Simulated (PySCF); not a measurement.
**Spin–spin coupling calculation of C₄H₂F₆**

- system: C₄H₂F₆, SMILES C=C(F)C(F)(F)C(F)(F)F
- method: PBE0/pcseg-1 indirect spin-spin coupling, non-relativistic, gas phase (PySCF 2.14.0)

The run did not end well. The geometry comes from this level: GFN2-xTB.

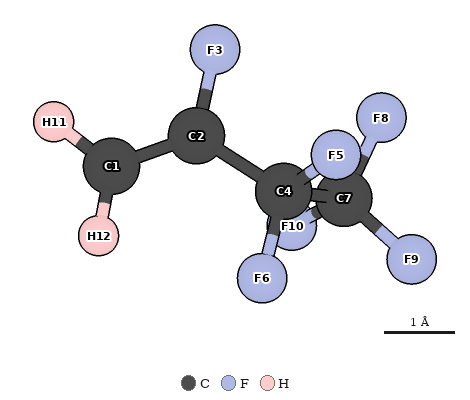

*The input geometry (ball-and-stick view, seen at a tilt; atoms are numbered from 1 in the order of the input).*

**Input**
```
{"job": {"kind": "j", "xc": "PBE0", "basis": "pcseg-1", "scf": {"diis": false, "max_cycle": 74}}, "charge": 0, "multiplicity": 1}
C      1.935559    -0.359934    -0.535549
C      0.947910    -0.144715     0.309036
F      0.938386    -0.651308     1.550125
C     -0.296716     0.669741     0.018388
F     -0.391285     1.748800     0.828954
F     -0.262431     1.142951    -1.246488
C     -1.596456    -0.175206     0.175251
F     -1.830452    -0.485581     1.444465
F     -2.658081     0.471864    -0.292015
F     -1.481685    -1.316576    -0.511530
H      2.779286    -0.957991    -0.242040
H      1.917164     0.057268    -1.524623
```

The first line tells a small driver script what to run in PySCF; the rest is the geometry in Å.

Launched with:
```bash
OMP_NUM_THREADS=1 python <driver script> task.json out
```

**The program's output**
```
final grid: 125200 points
cycle   1  E = -751.5290026418  dE =  1.758e+00  |g| = 1.116e+00  |ddm| = 3.580e+00
cycle   2  E = -751.1696688927  dE =  3.593e-01  |g| = 1.851e+00  |ddm| = 1.901e+00
cycle   3  E = -750.5757286367  dE =  5.939e-01  |g| = 2.486e+00  |ddm| = 2.836e+00
cycle   4  E = -747.6589905719  dE =  2.917e+00  |g| = 4.944e+00  |ddm| = 4.878e+00
cycle   5  E = -737.8374900732  dE =  9.822e+00  |g| = 6.182e+00  |ddm| = 1.755e+01
cycle   6  E = -698.8757184618  dE =  3.896e+01  |g| = 1.574e+01  |ddm| = 2.198e+01
cycle   7  E = -666.0176976249  dE =  3.286e+01  |g| = 1.261e+01  |ddm| = 8.593e+01
cycle   8  E = -550.8282827673  dE =  1.152e+02  |g| = 2.254e+01  |ddm| = 9.340e+01
cycle   9  E = -474.7560861618  dE =  7.607e+01  |g| = 1.770e+01  |ddm| = 7.455e+01
cycle  10  E = -387.0080161947  dE =  8.775e+01  |g| = 2.023e+01  |ddm| = 7.012e+01
[... 54 cycles left out ...]
cycle  65  E = -332.5580010254  dE =  4.649e+01  |g| = 1.905e+01  |ddm| = 4.549e+01
cycle  66  E = -379.0522741942  dE = -4.649e+01  |g| = 1.701e+01  |ddm| = 4.549e+01
cycle  67  E = -332.5580010254  dE =  4.649e+01  |g| = 1.905e+01  |ddm| = 4.549e+01
cycle  68  E = -379.0522741942  dE = -4.649e+01  |g| = 1.701e+01  |ddm| = 4.549e+01
cycle  69  E = -332.5580010254  dE =  4.649e+01  |g| = 1.905e+01  |ddm| = 4.549e+01
cycle  70  E = -379.0522741942  dE = -4.649e+01  |g| = 1.701e+01  |ddm| = 4.549e+01
cycle  71  E = -332.5580010254  dE =  4.649e+01  |g| = 1.905e+01  |ddm| = 4.549e+01
cycle  72  E = -379.0522741942  dE = -4.649e+01  |g| = 1.701e+01  |ddm| = 4.549e+01
cycle  73  E = -332.5580010254  dE =  4.649e+01  |g| = 1.905e+01  |ddm| = 4.549e+01
cycle  74  E = -379.0522741942  dE = -4.649e+01  |g| = 1.701e+01  |ddm| = 4.549e+01
SCF not converged, last energy = -379.0522741942
```

**What the run reported**

| quantity | value |
| --- | --- |
| outcome | not converged |
| total energy | −379.052274 hartree |
| HOMO | −139.05 eV |
| LUMO | −136.00 eV |
| dipole moment | 439.63 D |
| hardware | 1 CPU thread, shared host |
| wall time | 51 s |
| peak memory | 0.61 GiB |

**What went wrong**

Some settings of this run were drawn to be unusual or wrong. The run did not converge. At least one of its steps failed, so the values that rest on that step are not results.

Hardware used: one thread of Arm Neoverse V1. The machine was shared with other jobs.
